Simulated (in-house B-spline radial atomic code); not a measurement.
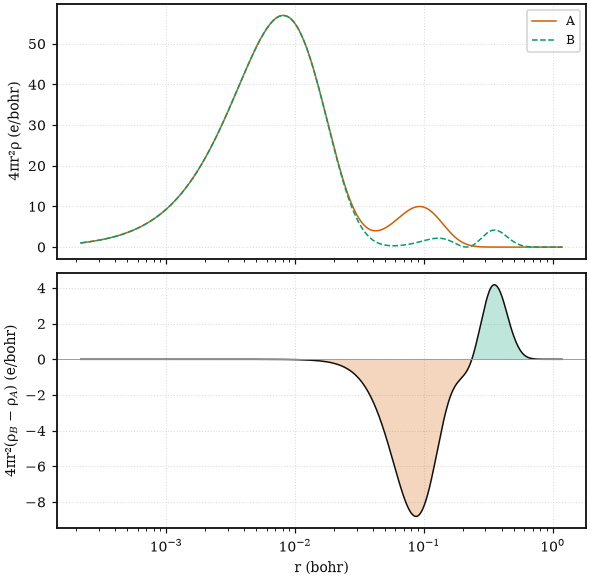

The U⁹⁰⁺ ion was computed in two configurations: 1s1 3d1 (3d3/2: 1); 1s1 5f1 (5f5/2: 1). All numbers are computed, not measured: Dirac-Hartree-Fock, average of configuration, Fermi nucleus, basis-set limit (an in-house B-spline radial code).

The plot shows both radial densities and the radial density of run B less that of run A; on the logarithmic r axis, areas aren't charges.

> Which run is A and which is B? Where does the charge move?

A is 1s1 3d1 (3d3/2: 1); B is 1s1 5f1 (5f5/2: 1). B holds 0.80 electrons more than A where the difference is positive (most at r = 0.35 bohr) and 0.80 electrons fewer where it is negative (most at r = 0.087 bohr), with no net change. The energy of B less that of A is 8427 eV.

Of two timed runs behind this, the shorter took 0.12 s of wall time and the longer 0.14 s, on one thread (processor not recorded).
